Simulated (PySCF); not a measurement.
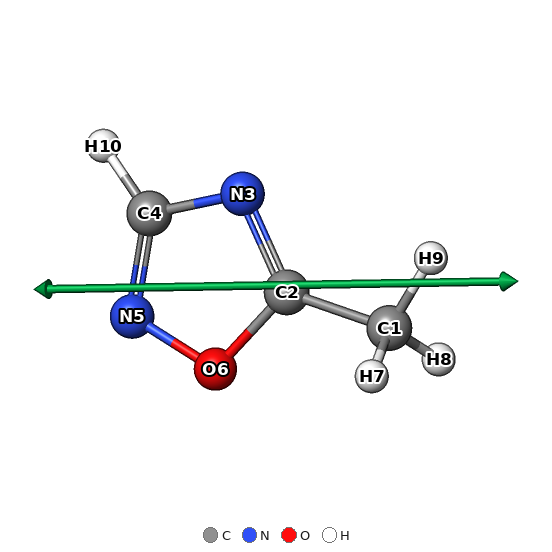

The double arrow shows the direction of the transition dipole to excited singlet state 2 (its length means nothing). Geometry: a frame of a GFN2-xTB molecular-dynamics simulation, not a minimum. Level of theory: TDDFT PBE0/def2-SVPD, vertical, gas phase, core orbitals frozen in the response (PySCF 2.14.0).

**How is the transition polarised?**

Nearly parallel to the N3–C4 bond.

**Where does the transition lie, and how strong is it?**

6.67 eV (186 nm), oscillator strength 0.16, mainly HOMO → LUMO (weight 0.80); transition dipole 2.53 D.

Cost: the TDDFT PBE0/def2-SVPD run behind this (10 atoms in its input) needed 32 s (wall time) on one thread (processor not recorded).
